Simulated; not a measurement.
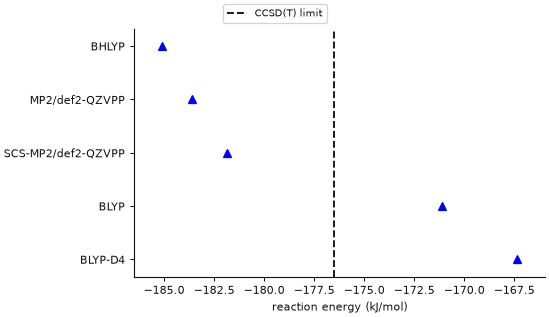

Electronic reaction energy of CH₅F₃Si₂ (F[SiH2]C[SiH](F)F) + NH₃O (NO) → SiNH₃F₂ (N[SiH](F)F) + CH₅FOSi (OC[SiH2]F) (SMILES in brackets) at several levels (functionals in def2-TZVPP unless a basis is named), isolated molecules at PBE0-D4 triple-zeta geometries, minima by their frequencies, no zero-point or thermal terms. The line is frozen-core CCSD(T) at the basis limit (MP2 extrapolated from triple and quadruple zeta, plus CCSD(T) less MP2 in a smaller set). No dispersion term is added to BHLYP and BLYP. The distance of MP2/def2-QZVPP and SCS-MP2/def2-QZVPP to the limit includes basis error.

What range do the values span, the line included?

From −185.1 kJ/mol (BHLYP) to −167.4 kJ/mol (BLYP-D4).

Which level comes closest to the line (CCSD(T) limit), and which misses most?

Closest SCS-MP2/def2-QZVPP (−181.9 kJ/mol) and BLYP (−171.1 kJ/mol), against −176.5 kJ/mol; farthest BLYP-D4 (−167.4 kJ/mol).

Known limits of this run: one conformer of each flexible molecule.
